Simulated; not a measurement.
# Current across vacuum gaps: Au(111) / 4.0 Å vacuum / Au(111) and others

Wanted: the decay constant and apparent barrier from a series of gaps about Au(111) / 4.0 Å vacuum / Au(111).

Method: plane-wave DFT, PBE, PAW files; density and current solved under bias between two reservoirs (Landauer), atoms on ideal sites; PAW set soft_1.

## (1) Set-up

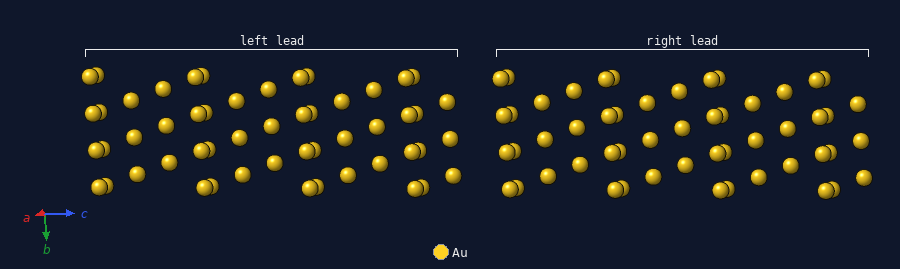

Start, viewed from the side, with the c axis across the page; gold yellow. 1×3×1 cells are drawn. Some periodic images of atoms are drawn too.

The cell holds 22 atoms: 22 Au. Its edges and angles: a = 2.884 Å, b = 2.884 Å, c = 65.092 Å, α = 90.0°, β = 90.0°, γ = 120.0°. It derives from Au. Regions: left lead, 11 atoms (11 Au); right lead, 11 atoms (11 Au). Vacuum lies along c.

## (2) The sweep at 4.0 Å

The density is solved on a 8×8 mesh with one point along the slab's normal, since vacuum closes the cell; the transmission takes a finer 18×18 mesh, because tunnelling weighs small parts of the zone. The current is taken at 300 K, and the energy step of 0.036 eV resolves that Fermi function; the density is filled with the wider smearing of 0.1 eV, which the coarser mesh needs. The outer part of each lead acts as a reservoir.

Contents of input.yaml:

```yaml
crystal:
  lattice:
    - [2.8837582304, 0.0, 0.0]
    - [-1.4418791152, 2.4974078859, 0.0]
    - [0.0, 0.0, 65.0915747065]
  atoms:
    - { symbol: Au, position: [0.0, 0.0, 0.1075407997] }
    - { symbol: Au, position: [0.3333333333, 0.6666666667, 0.1437141255] }
    - { symbol: Au, position: [0.6666666667, 0.3333333333, 0.1798874512] }
    - { symbol: Au, position: [0.0, 0.0, 0.216060777] }
    - { symbol: Au, position: [0.3333333333, 0.6666666667, 0.2522341027] }
    - { symbol: Au, position: [0.6666666667, 0.3333333333, 0.2884074285] }
    - { symbol: Au, position: [0.0, 0.0, 0.3245807542] }
    - { symbol: Au, position: [0.3333333333, 0.6666666667, 0.36075408] }
    - { symbol: Au, position: [0.6666666667, 0.3333333333, 0.3969274057] }
    - { symbol: Au, position: [0.0, 0.0, 0.4331007315] }
    - { symbol: Au, position: [0.3333333333, 0.6666666667, 0.4692740572] }
    - { symbol: Au, position: [0.0, 0.0, 0.5307259428] }
    - { symbol: Au, position: [0.3333333333, 0.6666666667, 0.5668992685] }
    - { symbol: Au, position: [0.6666666667, 0.3333333333, 0.6030725943] }
    - { symbol: Au, position: [0.0, 0.0, 0.63924592] }
    - { symbol: Au, position: [0.3333333333, 0.6666666667, 0.6754192458] }
    - { symbol: Au, position: [0.6666666667, 0.3333333333, 0.7115925715] }
    - { symbol: Au, position: [0.0, 0.0, 0.7477658973] }
    - { symbol: Au, position: [0.3333333333, 0.6666666667, 0.783939223] }
    - { symbol: Au, position: [0.6666666667, 0.3333333333, 0.8201125488] }
    - { symbol: Au, position: [0.0, 0.0, 0.8562858745] }
    - { symbol: Au, position: [0.3333333333, 0.6666666667, 0.8924592003] }
kpoints:
  mp_grid: { grid: [8, 8, 1] }
hamiltonian:
  xc: pbe
  pseudopotentials: { kind: paw, paw: { folder: soft_1 } }
scf:
  occupations: { method: fermi_dirac, width: 0.1 }
  max_iter: 80
output:
  current_voltage:
    leads: [[4, 5], [15, 16]]
    bias: [0.4, 0.8]
    kmesh: [18, 18]
    de: 0.036
    electrode_ends: [10, 11]
  write_potential: true
  write_density: true
  volumetric_format: npy
  elf: true
```

Run with:

```bash
$ dft run input.yaml --threads 4 --pin off --max-ram 15360MiB --backend cpu --events-out ev --progress --plain --runs-dir out
```

Numbers of over 12 decimals in the logs are rounded to 6 here.

Output:

```text
Engine: dft, aarch64-unknown-linux-gnu
Pseudopotentials: kind: paw
Pseudopotential: Au, paw, valence charge 19, recommended cutoff 420 eV (normal), soft_1/Au.paw
Functional definition: PBE
  parameter kappa = 0.804
  parameter beta = 0.066725
  exchange = pbe_x(kappa = kappa, mu = beta*pi^2/3)
  correlation = pbe_c(beta = beta)
Crystal: 22 atoms, lattice volume = 468.784 Å³
Basis set: ecut = 420 eV, 9157 PW (Γ)
Bands: 251, of which v1, the nominal top of the filled ones, is band 209 counted from 1 (208 counted from 0)
Symmetry: 12 space group operations
Space group: P-3m1 (ITA 164), of the structure as read, at distance tolerance 7.8e-5 Å
k-points: 10 of 64
Non-local potential: Au, projectors of the file, l = 0: 3, l = 1: 2, l = 2: 2, l = 3: 1
PAW form: soft (Blöchl's): semilocal exchange-correlation on the pseudo side does not see the compensation charge
PAW one-centre angular grid: Au, 590 points (default); XC on 64 Gauss nodes
Initial density: superposition of atomic densities (neutral atoms: chi_scale 0, normalization atom)
Initial wavefunctions: pseudopotential atomic-orbital guess
Functional: x = pbe(κ = 0.804, μ = 0.219515), c = pbe(β = 0.066725)
SCF iter   1: F=—  HF=-289330.321124 eV  |F-HF|=—  |Δ(HF+E_count)|=         —  Δρ=6.04e-2  dr2=2.12e1  ethr=3.10e-3  ⟨swp⟩=5.9  Hψ=8855  notcnv=0  defer=112
preconditioner: auto → LDOS  [metal: Δε(μ)=0.006 eV  Ē_g=9.921 eV  σ=0.100 eV  W_gap=0.02  n_scr=168 (ndim 8)  ℏωp=26.7 eV  f_vac=0.188  D(μ)=10.59/eV (n_scr^D=40)  β→1.0]
SCF iter   2: F=—  HF=-289329.194466 eV  |F-HF|=—  |Δ(HF+E_count)|=    1.13e0  Δρ=5.74e-2  dr2=1.41e1  ethr=3.10e-3  ⟨swp⟩=3.0  Hψ=4997  notcnv=0  defer=263
SCF iter   3: F=—  HF=-289324.811976 eV  |F-HF|=—  |Δ(HF+E_count)|=    4.38e0  Δρ=5.89e-3  dr2=1.97e-1  ethr=3.10e-3  ⟨swp⟩=2.4  Hψ=4514  notcnv=0  defer=265
SCF iter   4: F=—  HF=-289324.766555 eV  |F-HF|=—  |Δ(HF+E_count)|=   4.54e-2  Δρ=1.04e-3  dr2=1.17e-2  ethr=4.71e-5  ⟨swp⟩=3.1  Hψ=5032  notcnv=0  defer=265
SCF iter   5: F=—  HF=-289324.766324 eV  |F-HF|=—  |Δ(HF+E_count)|=   2.30e-4  Δρ=5.08e-4  dr2=1.60e-3  ethr=2.79e-6  ⟨swp⟩=2.4  Hψ=3666  notcnv=0  defer=265
SCF iter   6: F=—  HF=-289324.766422 eV  |F-HF|=—  |Δ(HF+E_count)|=   9.77e-5  Δρ=1.07e-4  dr2=4.88e-5  ethr=3.83e-7  ⟨swp⟩=2.5  Hψ=3636  notcnv=0  defer=265
SCF iter   7: F=—  HF=-289324.766676 eV  |F-HF|=—  |Δ(HF+E_count)|=   2.54e-4  Δρ=2.63e-5  dr2=4.63e-6  ethr=1.17e-8  ⟨swp⟩=3.0  Hψ=4532  notcnv=0  defer=265
SCF iter   8: F=—  HF=-289324.766677 eV  |F-HF|=—  |Δ(HF+E_count)|=   2.71e-7  Δρ=9.77e-6  dr2=4.24e-7  ethr=1.11e-9  ⟨swp⟩=2.1  Hψ=3466  notcnv=0  defer=265
SCF iter   9: F=-289324.766677 eV  HF=-289324.766677 eV  |F-HF|=3.49e-8  |Δ(HF+E_count)|=   1.73e-7  Δρ=3.05e-6  dr2=6.66e-8  ethr=2.39e-11  ⟨swp⟩=15.5  Hψ=12384  notcnv=0
SCF 1 converged in 9 iterations: F = -289324.766677 eV  dr2 = 6.66e-8
  greatest PAW one-centre occupation: 1.000 electrons in one spin orbital (limit 2), on the Au atom at site 11 (counted from 0), in its partial waves of l = 0
bias +0 V, iteration  1: dr2 9.22e-2 eV, mean Fermi level 15.4255 eV
bias +0 V, iteration  2: dr2 2.20e-3 eV, mean Fermi level 15.4168 eV
bias +0 V, iteration  3: dr2 3.15e-4 eV, mean Fermi level 15.4232 eV
bias +0 V, iteration  4: dr2 1.43e-5 eV, mean Fermi level 15.4220 eV
bias +0 V, iteration  5: dr2 9.40e-7 eV, mean Fermi level 15.4225 eV
bias +0 V, iteration  6: dr2 1.23e-7 eV, mean Fermi level 15.4226 eV
bias +0 V, iteration  7: dr2 9.74e-9 eV, mean Fermi level 15.4227 eV
bias +0.4 V, iteration  1: dr2 6.00e1 eV, mean Fermi level 15.4397 eV
bias +0.4 V, iteration  2: dr2 8.46e0 eV, mean Fermi level 15.4233 eV
bias +0.4 V, iteration  3: dr2 1.07e-1 eV, mean Fermi level 15.4242 eV
bias +0.4 V, iteration  4: dr2 4.40e-4 eV, mean Fermi level 15.4238 eV
bias +0.4 V, iteration  5: dr2 7.37e-5 eV, mean Fermi level 15.4234 eV
bias +0.4 V, iteration  6: dr2 5.76e-5 eV, mean Fermi level 15.4236 eV
bias +0.4 V, iteration  7: dr2 3.36e-6 eV, mean Fermi level 15.4235 eV
bias +0.4 V, iteration  8: dr2 2.31e-7 eV, mean Fermi level 15.4235 eV
bias +0.4 V, iteration  9: dr2 1.92e-8 eV, mean Fermi level 15.4235 eV
bias +0.8 V, iteration  1: dr2 5.26e-3 eV, mean Fermi level 15.4229 eV
bias +0.8 V, iteration  2: dr2 4.10e-4 eV, mean Fermi level 15.4215 eV
bias +0.8 V, iteration  3: dr2 1.18e-4 eV, mean Fermi level 15.4210 eV
bias +0.8 V, iteration  4: dr2 8.28e-6 eV, mean Fermi level 15.4212 eV
bias +0.8 V, iteration  5: dr2 5.51e-7 eV, mean Fermi level 15.4211 eV
bias +0.8 V, iteration  6: dr2 3.08e-8 eV, mean Fermi level 15.4211 eV
transmission: 106 of 1036 steps passed
transmission: 210 of 1036 steps passed
[...]
transmission: 1036 of 1036 steps passed
WARN: The output density's exchange-correlation potential varies sharply where the density is thin. Do not read a vacuum level from v_tot or v_xc, or from such a field of the output density. On a cell that repeats whose density bears no net charge and no dipole along the vacuum's axis use v_es (v_loc + v_h of the components); under efield.dipole_correction with no amplitude use v_es + v_field, which holds any externa [...]
SCF converged after 9 iterations
Free energy (F): -289324.766677 eV
Harris-Foulkes:  -289324.766677 eV  (|F-HF|=3.49e-8)
Internal energy: -289324.478544 eV  (E = F + TS)
E sigma→0 (E₀):  -289324.622610 eV
Entropy (-TS):   -0.288133 eV (-13.097 meV/atom)
Fermi energy:    15.412892 eV
--- Per-component energies (eV) ---
  E_band       = -6713.686094
  E_kinetic    = 12721.082568
  E_local      = -712823.501959  (includes V_loc(G=0)·N_el)
  E_nonlocal   = 2156.964852
  E_hartree    = 352851.454637
  E_xc         = -4738.331207
  E_vxc        = -5754.704256  (∫ρ·V_xc dr)
  E_paw        = -214096.149311  (= ΣΔE_a)
  E_vpaw       = -8716.487372  (= ΣTr[D̂ρ^β])
  E_aug_tail   = 0.037443  (compensation charges beyond the density's cutoff)
  E_ewald      = 274603.964434
  E_smearing   = -0.288133  (= −TS)
  E_closure    = -0.000000  (closes the sum)
  Σ components = -289324.766677   (vs F -289324.766677, Δ=0.00e0)
--- Band table (eV; the first three rows and the last of 10) ---
  k-point 0: bands = [... 205 lower, 13.2040, 13.2056, 13.2056, 13.3525, 13.3525, 13.3536, 13.3536, 13.4307, ... 38 higher]
  k-point 1: bands = [... 205 lower, 13.2237, 13.2262, 13.2726, 13.3770, 13.3787, 13.4605, 13.4611, 13.6324, ... 38 higher]
  k-point 2: bands = [... 205 lower, 13.4249, 13.4271, 13.4538, 13.5221, 13.5228, 13.9809, 14.1032, 14.7029, ... 38 higher]
  k-point 9: bands = [... 205 lower, 17.5391, 17.7680, 17.7854, 17.8370, 17.8609, 18.1736, 18.2149, 18.2575, ... 38 higher]
--- Current–voltage curve ---
  leads      : [4, 5] from 7.00 to 30.55 and [15, 16] from 34.55 to 58.09 Å, reservoirs outside 21.98 and 43.11
  electrodes : end at 30.55 and 34.55 Å
  density    : 266 bands, filled at a thermal energy of 1.000e-1 eV; current at 300 K
  bias (V)   current (A)   every other point   every other energy   edges, levels   drop (V)   electrons moved   misfit (meV)   iterations
        +0      0.0000e0            0.0000e0             0.0000e0        0.0000e0     +0.000            0.00e0           47.2   7
      +0.4     5.8964e-6           6.6432e-6            5.8966e-6      1.8959e-11     +0.354           7.06e-3           48.8   9
      +0.8     1.1058e-5           1.1857e-5            1.1058e-5      1.7879e-11     +0.706           1.34e-2           51.1   6
  At 0 V the conductance is 1.5207e-5 S, 2.1115e14 S/m².
```

Wall time 6.1 min (4 threads of Arm Neoverse V1, shared host); peak memory 4 GiB.

Numbers from this step:

```yaml
free_energy: -289324.7667 eV
energy_at_zero_smearing: -289324.6226 eV
fermi_energy: 15.41 eV
conductance_at_0_v: 2.11e14 S/m²
conductance_at_0_v_per_cell: 0.1963 G₀
current_at_0p4_v: 5.90e-6 A
voltage_drop_at_0p4_v: 0.3540 V
current_at_0p8_v: 1.11e-5 A
voltage_drop_at_0p8_v: 0.7061 V
cell_area: 7.202 Å²
i_v_at_the_lowest_positive_bias_per_cell: 0.1903 G₀
```

Cell area 7.202 Å². Table of current through one cell, I by bias:

```
bias (V)  current through one cell, I (μA)
   0.000                                 0
   0.400                              5.90
   0.800                              11.1
```

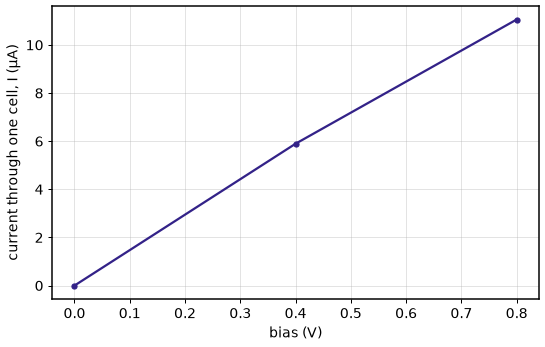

Current through one cell, I against bias.

Curves for up to five of the biases; the window between the two Fermi levels is ±V/2. Table of transmission per spin, zone mean by energy, zero at the mean Fermi level; read off at these points:

```
energy (eV)    0 V  0.4 V  0.8 V
     -0.684      -      -  0.150
     -0.612      -      -  0.152
     -0.540      -      -  0.158
     -0.432      -  0.172  0.167
     -0.360      -  0.175  0.172
     -0.288  0.181  0.179  0.176
     -0.216  0.184  0.182  0.179
     -0.108  0.190  0.189  0.182
     -0.036  0.194  0.192  0.175
      0.000  0.196  0.194  0.177
      0.036  0.198  0.195  0.178
      0.108  0.203  0.186  0.181
      0.216  0.212  0.192  0.175
      0.252  0.215  0.194  0.177
      0.288  0.199  0.196  0.179
      0.360      -  0.197  0.184
      0.432      -  0.191  0.188
      0.540      -      -  0.196
      0.612      -      -  0.201
      0.684      -      -  0.205
```

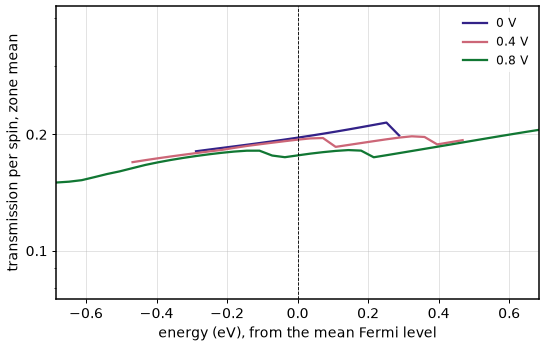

Transmission per spin, zone mean against energy.

Open channels of the leads at 0 V, zone mean against energy, zero at the Fermi level:

```
energy (eV)  channels left  channels right
     -0.288          0.769           0.769
     -0.252          0.806           0.806
     -0.216          0.806           0.806
     -0.180          0.806           0.806
     -0.144          0.806           0.806
     -0.108          0.806           0.806
     -0.072          0.806           0.806
     -0.036          0.806           0.806
      0.000          0.806           0.806
      0.036          0.806           0.806
      0.072          0.806           0.806
      0.108          0.806           0.806
      0.144          0.806           0.806
      0.180          0.806           0.806
      0.216          0.806           0.806
      0.252          0.806           0.806
      0.288          0.787           0.787
```

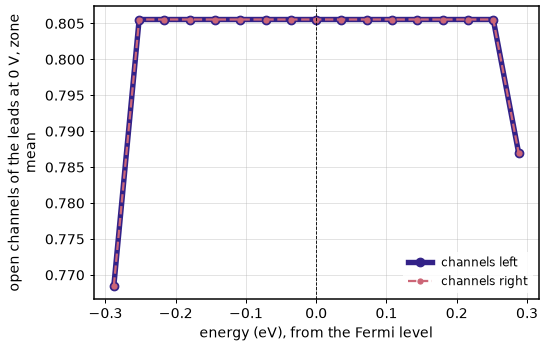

Open channels of the leads at 0 V, zone mean, plotted against energy.

Hartree potential energy less that at 0 V, planar mean against z:

```
z (Å)  0.4 V (eV)  0.8 V (eV)
    5       0.171       0.344
   10       0.196       0.390
   15       0.185       0.365
   20       0.174       0.344
   25       0.175       0.348
   30       0.170       0.338
   35      -0.166      -0.324
   40      -0.175      -0.350
   45      -0.175      -0.351
   50      -0.185      -0.372
   55      -0.194      -0.392
   60      -0.179      -0.354
   65    -0.00726     -0.0105
```

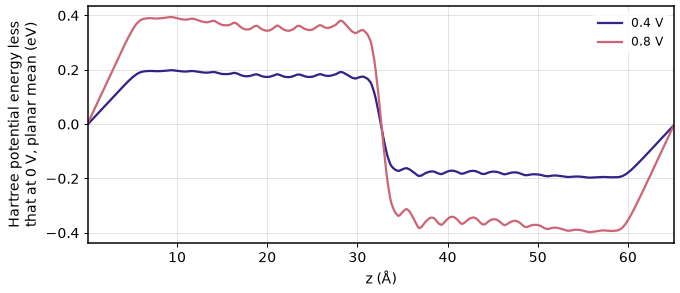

Hartree potential energy less that at 0 V, planar mean against z.

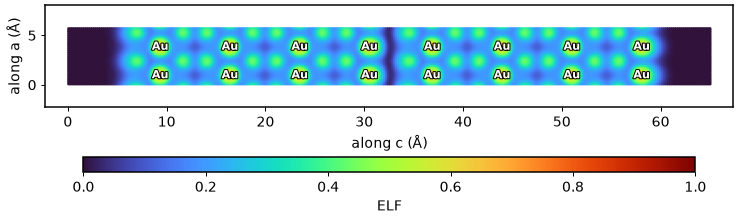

ELF in the ca plane at fractional y = 0.667, with atoms of Au within 0.2 Å of it. It is the smooth field of the valence electrons, not physical close to the nuclei.

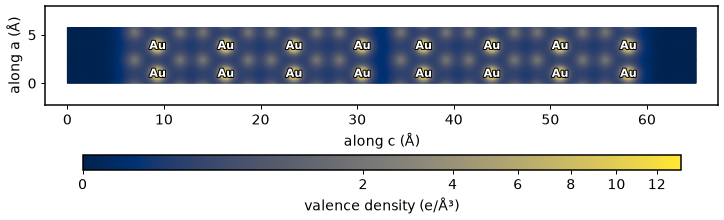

Valence density in the ca plane at fractional y = 0.667, with atoms of Au within 0.2 Å of it. It is the smooth field of the valence electrons, not physical close to the nuclei. The colour scale is stretched toward low values.

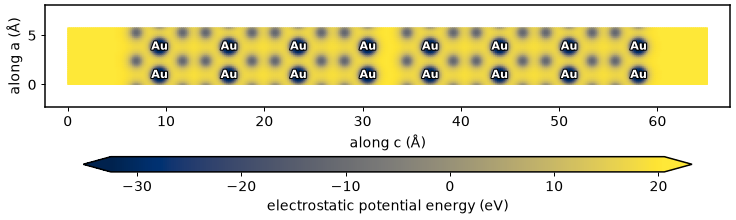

Electrostatic potential energy in the ca plane at fractional y = 0.667, with atoms of Au within 0.2 Å of it. With pseudopotentials it is smooth inside the atoms' cores, unlike the true potential.

I/V at 0.4 V is 0.1903 G0 per cell.

By hand: at 0.8 V the transmission averages 0.178 per spin between −V/2 and V/2, so I ≈ G0 T V = 7.748×10⁻⁵ S × 0.178 × 0.8 V = 1.1e-5 A, against 1.1e-5 A from the program's sum.

[end of part 1 of 2]

[Logs are printed without paths, hosts, clocks, repeated set-up lines and the standing remarks that a program may print on its own settings, such as how far it seeks lower states.]

[Hosts, paths, dates, database ids (printed as entryN), source tags and the programs' standing remarks are cut or masked in the printed files.]
